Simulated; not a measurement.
# Ga4N: what a guessed cell relaxes into

The task: take a trial cell of Ga4N to zero force and stress.

Computed with an electronic-structure code (DFT PBE, scalar-relativistic, plane waves, PAW, unless a step's input says otherwise).

2 further runs of the same task are left out: 1 that didn't finish, 1 set aside as unsound or not needed.

## Step 1: The starting structure

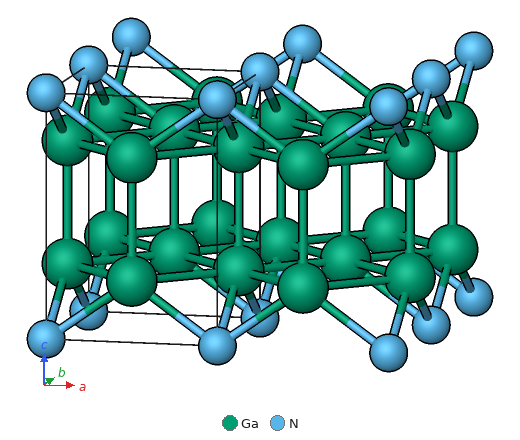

The starting structure, seen slightly off an axis (gallium teal, nitrogen blue). 2×2×1 cells are drawn. Atoms on the faces are drawn again on the opposite ones.

As a file:

```cif
data_structure
_symmetry_space_group_name_H-M 'P 1'
_symmetry_Int_Tables_number 1
_cell_length_a 3.6575
_cell_length_b 3.6575
_cell_length_c 5.1726
_cell_angle_alpha 90.000
_cell_angle_beta 90.000
_cell_angle_gamma 90.000
_cell_volume 69.20
loop_
_atom_site_label
_atom_site_type_symbol
_atom_site_fract_x
_atom_site_fract_y
_atom_site_fract_z
_atom_site_occupancy
Ga1 Ga 0.50000 0.00000 0.25000 1
Ga2 Ga 0.00000 0.50000 0.75000 1
Ga3 Ga 0.50000 0.00000 0.75000 1
Ga4 Ga 0.00000 0.50000 0.25000 1
N1 N 0.00000 0.00000 0.00000 1
```

The cell is invented: ordered vacancies on the anion sites of antifluorite (P4/mmm, No. 123). The dimensions are guesses.

## Step 2: A first look at the guess

Input file input.yaml:

```yaml
crystal:
  lattice:
    - [3.65754746, 0.0, 0.0]
    - [0.0, 3.65754746, 0.0]
    - [0.0, 0.0, 5.17255322]
  atoms:
    - { symbol: Ga, position: [0.5, 0.0, 0.25] }
    - { symbol: Ga, position: [0.0, 0.5, 0.75] }
    - { symbol: Ga, position: [0.5, 0.0, 0.75] }
    - { symbol: Ga, position: [0.0, 0.5, 0.25] }
    - { symbol: "N", position: [0.0, 0.0, 0.0] }
basis:
  ecutwfc: 420
kpoints:
  mp_grid: { grid: [6, 6, 4] }
hamiltonian:
  xc: pbe
scf:
  occupations: { method: gaussian, width: 0.1 }
  lower_state_search: "off"
output:
  forces: true
  stress: true
  eigenvalues: true
```

On the command line:

```bash
dft run input.yaml --threads 1 --pin off --max-ram 2048MiB --backend cpu --events-out ev --progress --plain --runs-dir out
```

The log of the run, cut to the lines that bear on the results:

```text
[...]
SCF converged after 7 iterations
Free energy (F): -15512.777909 eV
[...]
E sigma→0 (E₀):  -15512.775543 eV
Entropy (-TS):   -0.004731 eV (-0.946 meV/atom)
Fermi energy:    12.459602 eV
[...]
--- Forces (eV/Å), atoms counted from 1 ---
  atom   1  Ga     0.00000000     0.00000000     1.21243660
  atom   2  Ga     0.00000000     0.00000000    -1.21243660
  atom   3  Ga     0.00000000     0.00000000    -1.21243660
  atom   4  Ga     0.00000000     0.00000000     1.21243660
  atom   5  N     -0.00000000     0.00000000     0.00000000
[...]
--- Stress (GPa, compression-positive) ---
       20.578091       0.000000       0.000000
        0.000000      20.578091       0.000000
        0.000000       0.000000      23.059293
  P = ⅓ Tr σ = 21.4052 GPa (214.052 kbar)
--- Band table (eV; the first three rows and the last of 30) ---
[...]
```

Run time: 4.2 s. Hardware: 1 thread of Arm Neoverse V1, shared host; peak memory 0.34 GiB.

The probe gives pressure 21.4 GPa, largest force 1.21 eV/Å, gap on this mesh none (metal). A cheap, loose relaxation comes first.

## Step 3: Spin check on a coarse mesh

input.yaml, as its differences from that of step 2:

```diff
@@ -10,3 +10,3 @@
     - { symbol: Ga, position: [0.0, 0.5, 0.25] }
-    - { symbol: "N", position: [0.0, 0.0, 0.0] }
+    - { symbol: "N", position: [0.0, 0.0, 0.0], spin: 1.0 }
 basis:
@@ -24 +24,4 @@
   eigenvalues: true
+  populations: true
+magnetization:
+  spin_polarized: true
```

On the command line:

```bash
dft run input.yaml --threads 1 --pin off --max-ram 2048MiB --backend cpu --events-out ev --progress --plain --runs-dir out
```

The log of the run, cut to the lines that bear on the results:

```text
[...]
SCF converged after 15 iterations
Magnetization: 0.0000 μB (28.5000 up, 28.5000 down)
Absolute magnetization: 0.0000 μB (∫|ρ↑−ρ↓|, with the PAW one-centre terms)
Spin contamination: 0.0000 ħ² per cell (⟨S²⟩ above its minimum at these occupations)
[...]
        0.000000      20.578127       0.000000
        0.000000       0.000000      23.059285
  P = ⅓ Tr σ = 21.4052 GPa (214.052 kbar)
--- Band table (eV; the first three rows and the last of 60) ---
[...]
--- Löwdin populations: 5 sites ---
  site symbol       q [e]    m [muB]
     0     Ga     12.8027     0.0000
     1     Ga     12.8027     0.0000
     2     Ga     12.8027     0.0000
     3     Ga     12.8027     0.0000
     4      N      5.6562    -0.0000
  spilling = 0.002335 (of n_electrons = 57.000000)
```

Wall time 17 s (1 thread of Arm Neoverse V1, shared host); peak memory 0.38 GiB.

Site by site:

```
atom  Löwdin electrons
 Ga1             12.80
 Ga2             12.80
 Ga3             12.80
 Ga4             12.80
  N5              5.66
```

The same cell is solved with trial moments on N. The largest site moment that stays is 0.00 μB and the cell's total 0.00 μB. The workflow keeps spin only above 0.25 μB on a site, so the next run goes without spin.

(Part 1 of 3 ends here.)
